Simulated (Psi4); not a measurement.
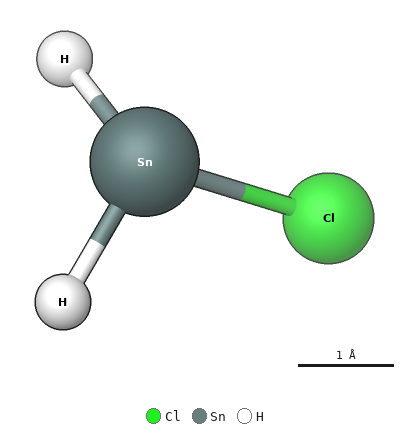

**Figure 1.** The structure (ball-and-stick view, seen at a tilt). Sticks mark near contacts. Bond lengths as drawn: Cl–Sn 2.34 Å and H–Sn 1.72 Å.

# Single-point calculation, with input and output: SnH2Cl

The run: single-point calculation of SnH2Cl, multiplicity 2. Method and program: N12-SX/STO-3G, UKS (Psi4 1.11).

The geometry comes from this level: PBE0-D4/def2-TZVP.

## Input file (input.inp)
```
memory 1.6 GB

molecule {
  0 2
  Cl    -1.882600     0.398400    -0.585000
  Sn     0.380000    -0.179600    -0.397100
  H      0.412500    -1.500000     0.709600
  H      1.145500     1.221000     0.252100
  units angstrom
}

set globals {
  reference uks
  scf_type pk
  print 2
}

result, w = energy('n12-sx/STO-3G', return_wfn=True)
```

Hardware: 1 thread of Intel Xeon @ 2.50GHz (Skylake/Cascade Lake), 16 GiB of memory available, shared host.

Launched with:
```bash
psi4 input.inp input.out -n 1
```

## Output
```
Psi4 1.11 release

   => Loading Basis Set <=

    Name: STO-3G
    Role: ORBITAL
    Keyword: BASIS

         ---------------------------------------------------------
                                   SCF
                              UKS Reference
                        1 Threads,   1525 MiB Core
         ---------------------------------------------------------

  ==> Geometry <==

    Molecular point group: c1
    Full point group: C1

    Geometry (in Angstrom), charge = 0, multiplicity = 2:

       Center              X                  Y                   Z               Mass
    ------------   -----------------  -----------------  -----------------  -----------------
         CL          -1.763409950634     0.448653000849    -0.157298251662    34.968852682000
         SN           0.499190049366    -0.129346999151     0.030601748338   119.902201630000
         H            0.531690049366    -1.449746999151     1.137301748338     1.007825032230
         H            1.264690049366     1.271253000849     0.679801748338     1.007825032230

  Running in c1 symmetry.

  Rotational constants: A =      3.03920  B =      0.11094  C =      0.10903 [cm^-1]
  Rotational constants: A =  91113.03066  B =   3326.03022  C =   3268.64771 [MHz]
  Nuclear repulsion =  228.427548484524550

  Charge       = 0
  Multiplicity = 2
  Electrons    = 69
  Nalpha       = 35
  Nbeta        = 34

  ==> Algorithm <==

  SCF Algorithm Type is PK.
  DIIS enabled.
  MOM disabled.
  Fractional occupation disabled.
  Guess Type is SAD.
  Energy threshold   = 1.00e-06
  Density threshold  = 1.00e-06
  Integral threshold = 1.00e-12

  ==> Primary Basis <==

  -AO BASIS SET INFORMATION:
    Name                   = STO-3G
    Blend                  = STO-3G
    Total number of shells = 18
    Number of primitives   = 54
    Number of AO           = 40
    Number of SO           = 38
    Maximum AM             = 2
    Spherical Harmonics    = TRUE

  -Contraction Scheme:
    Atom   Type   All Primitives // Shells:
   ------ ------ --------------------------
       1    CL     9s 6p // 3s 2p
       2    SN     15s 12p 6d // 5s 4p 2d
       3     H     3s // 1s
       4     H     3s // 1s

  ==> DFT Potential <==

   => LibXC <=

    Version 7.1.2

   => Composite Functional: N12-SX <=

   N12-SX Hybrid nonseparable GGA Exchange-Correlation Functional

    Deriv               =              1
    GGA                 =           TRUE
    Meta                =          FALSE

    Exchange Hybrid     =           TRUE
    MP2 Hybrid          =          FALSE

   => Exchange Functionals <=

    1.0000   XC_HYB_GGA_X_N12_SX [omega = 0.1100]

   => Exact (HF) Exchange <=

    -0.2500            HF,LR [omega = 0.1100]
    0.2500               HF

   => Correlation Functionals <=

    1.0000   XC_GGA_C_N12_SX

   => LibXC Density Thresholds  <==

    XC_GGA_C_N12_SX:  1.00E-14
    XC_HYB_GGA_X_N12_SX:  1.00E-14

   => XC_HYB_GGA_X_N12_SX Functional <=

    Minnesota N12-SX exchange functional
    GGA   =           TRUE
    Meta  =          FALSE
    LRC   =           TRUE
    Alpha =   1.000000E+00
    Omega =   1.100000E-01

   => XC_GGA_C_N12_SX Functional <=

    Minnesota N12-SX correlation functional
    GGA   =           TRUE
    Meta  =          FALSE
    LRC   =          FALSE
    Alpha =   1.000000E+00
    Omega =   0.000000E+00

   => Molecular Quadrature <=

    Radial Scheme          =       TREUTLER
    Pruning Scheme         =           NONE
    Nuclear Scheme         =       TREUTLER

    Blocking Scheme        =         OCTREE
    BS radius alpha        =              1
    Pruning alpha          =              1
    Radial Points          =             75
    Spherical Points       =            302
    Total Points           =          83410
    Total Blocks           =            689
    Max Points             =            256
    Max Functions          =             36
    Weights Tolerance      =       1.00E-15

  ==> Integral Setup <==

  Using in-core PK algorithm.
   Calculation information:
      Number of atoms:                   4
      Number of AO shells:              18
      Number of primitives:             54
      Number of atomic orbitals:        40
      Number of basis functions:        38

      Integral cutoff                 1.00e-12
      Number of threads:                 1

  Performing in-core PK
  Using 824733 doubles for integral storage.
  We computed 11735 shell quartets total.
  Whereas there are 14706 unique shell quartets.

  Computing range-separated integrals for PK
  We computed 11735 wK shell quartets total.
  Whereas there are 14706 wK unique shell quartets.

  ==> DiskJK: Disk-Based J/K Matrices <==

    J tasked:                  Yes
    K tasked:                  Yes
    wK tasked:                 Yes
    Omega:               1.100E-01
    Memory [MiB]:             1089
    Schwarz Cutoff:          1E-12

  Cached 100.0% of DFT collocation blocks in 0.053 [GiB].

  Minimum eigenvalue in the overlap matrix is 3.2073979402E-01.
  Reciprocal condition number of the overlap matrix is 1.7673133258E-01.
    Using symmetric orthogonalization.

  ==> Pre-Iterations <==

  SCF Guess: Superposition of Atomic Densities via on-the-fly atomic UHF (no occupation information).

   -------------------------
    Irrep   Nso     Nmo
   -------------------------
     A         38      38
   -------------------------
    Total      38      38
   -------------------------

  ==> Iterations <==

                        Total Energy        Delta E     RMS |[F,P]|

   @UKS iter SAD: -6411.95775758032505   -6.41196e+03   0.00000e+00
   @UKS iter   1: -6414.03042953987460   -2.07267e+00   1.06122e-02 ADIIS/DIIS
   @UKS iter   2: -6414.12990987450758   -9.94803e-02   5.06860e-03 ADIIS/DIIS
   @UKS iter   3: -6414.17374860463951   -4.38387e-02   9.69186e-04 ADIIS/DIIS
   @UKS iter   4: -6414.17595591489135   -2.20731e-03   2.04548e-04 ADIIS/DIIS
   @UKS iter   5: -6414.17604716819733   -9.12533e-05   3.94209e-05 DIIS
   @UKS iter   6: -6414.17605143682522   -4.26863e-06   9.30964e-06 DIIS
   @UKS iter   7: -6414.17605175723384   -3.20409e-07   2.10613e-06 DIIS
   @UKS iter   8: -6414.17605177368659   -1.64528e-08   2.38445e-07 DIIS
  Energy and wave function converged.

  ==> Post-Iterations <==

   Electrons on quadrature grid:
      Nalpha   =   34.9999985598 ; deviation = -1.440e-06
      Nbeta    =   33.9999982677 ; deviation = -1.732e-06
      Ntotal   =   68.9999968275 ; deviation = -3.173e-06

   @Spin Contamination Metric:   7.493688263E-04
   @S^2 Expected:                7.500000000E-01
   @S^2 Observed:                7.507493688E-01
   @S   Expected:                5.000000000E-01
   @S   Observed:                5.000000000E-01

    Orbital Energies [Eh]
    ---------------------

    Alpha Occupied:

       1A   -1020.770581     2A   -148.356965     3A   -141.216320
       4A   -141.215838     5A   -141.215463     6A   -100.680049
       7A    -27.151368     8A    -24.522798     9A    -24.521343
      10A    -24.519939    11A    -16.502683    12A    -16.502448
      13A    -16.501547    14A    -16.500243    15A    -16.500203
      16A     -9.033852    17A     -6.895908    18A     -6.886213
      19A     -6.884826    20A     -4.001091    21A     -2.905773
      22A     -2.901174    23A     -2.898082    24A     -0.707487
      25A     -0.485321    26A     -0.482845    27A     -0.470440
      28A     -0.467494    29A     -0.466181    30A     -0.392384
      31A     -0.279470    32A     -0.269079    33A     -0.228858
      34A     -0.205397    35A     -0.125109

    Alpha Virtual:

      36A      0.125809    37A      0.235302    38A      0.257854

    Beta Occupied:

       1A   -1020.769827     2A   -148.356574     3A   -141.216071
       4A   -141.215507     5A   -141.215501     6A   -100.679420
       7A    -27.150426     8A    -24.521829     9A    -24.520088
      10A    -24.519707    11A    -16.501839    12A    -16.501685
      13A    -16.501156    14A    -16.499889    15A    -16.499861
      16A     -9.033421    17A     -6.895721    18A     -6.885082
      19A     -6.884918    20A     -3.999815    21A     -2.905113
      22A     -2.898295    23A     -2.898162    24A     -0.703442
      25A     -0.484741    26A     -0.481362    27A     -0.469291
      28A     -0.467212    29A     -0.465264    30A     -0.374532
      31A     -0.268677    32A     -0.260478    33A     -0.216887
      34A     -0.202505

    Beta Virtual:

      35A     -0.042348    36A      0.146579    37A      0.251258
      38A      0.283796

    Final Occupation by Irrep:
              A
    DOCC [    34 ]
    SOCC [     1 ]
    NA   [    35 ]
    NB   [    34 ]

  @UKS Final Energy: -6414.17605177368659

   => Energetics <=

    Nuclear Repulsion Energy =            228.4275484845245501
    One-Electron Energy =               -9333.2168087288227980
    Two-Electron Energy =                2827.6790307242263225
    DFT Exchange-Correlation Energy =    -137.0658222536143001
    Empirical Dispersion Energy =           0.0000000000000000
    VV10 Nonlocal Energy =                  0.0000000000000000
    Total Energy =                      -6414.1760517736865950

  UHF NO Occupations:
  HONO-2 :   33  A 1.9999041
  HONO-1 :   34  A 1.9997443
  HONO-0 :   35  A 1.0000000
  LUNO+0 :   36  A 0.0002557
  LUNO+1 :   37  A 0.0000959
  LUNO+2 :   38  A 0.0000231

Computation Completed

Properties will be evaluated at   0.000000,   0.000000,   0.000000 [a0]

Properties computed using the SCF density matrix

 Multipole Moments:

 ------------------------------------------------------------------------------------
     Multipole            Electronic (a.u.)      Nuclear  (a.u.)        Total (a.u.)
 ------------------------------------------------------------------------------------

 L = 1.  Multiply by 2.5417464519 to convert [e a0] to [Debye]
 Dipole X            :          7.3003120           -6.0888612            1.2114508
 Dipole Y            :         -2.1910302            1.8543071           -0.3367231
 Dipole Z            :         -1.3334212            1.2720137           -0.0614075
 Magnitude           :                                                    1.2588751

 ------------------------------------------------------------------------------------

	total time  =          2 seconds =       0.03 minutes

    Psi4 run time: 0:00:02.94
```

## Results in brief

| quantity | value |
| --- | --- |
| outcome | converged |
| total energy | −6414.176052 hartree |
| basis functions | 38 |
| ⟨S²⟩ | 0.751 |
| dipole moment | 3.20 D |
| wall time | 4.5 s |
| peak memory | 0.26 GiB |

Settings noted for this run: print set to 2.
